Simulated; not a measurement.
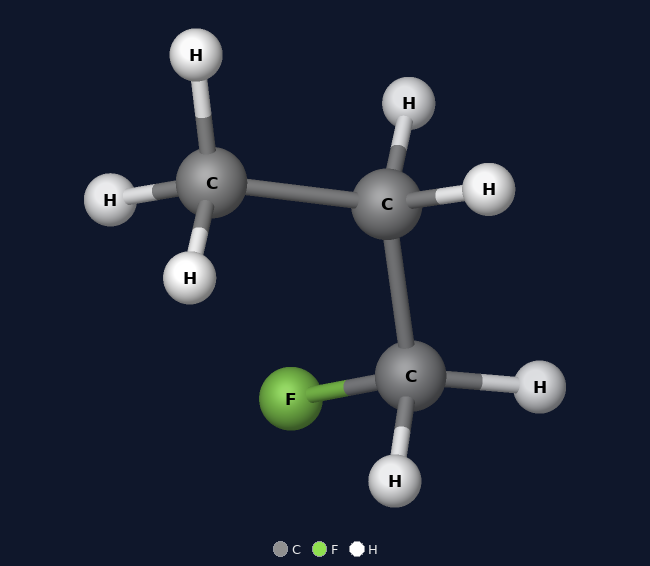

Source: calculation with the program.

Question: Give the formula.

Answer: C₃H₇F, 11 atoms: 3 carbon, 7 hydrogen and 1 fluorine.

Question: Give a SMILES string for it.

Answer: CCCF

Question: What is the point group of this geometry?

Answer: C1.

Question: Name some functional groups or characteristic bonds that it holds.

Answer: Among them: C–F bond.

Question: Describe its rings.

Answer: It has no ring.

Cost: the run behind this (11 atoms in its input) needed 4.4 s of wall time on 4 threads of Intel Xeon Platinum 8175M. The host was shared with other jobs. The program was a development build.
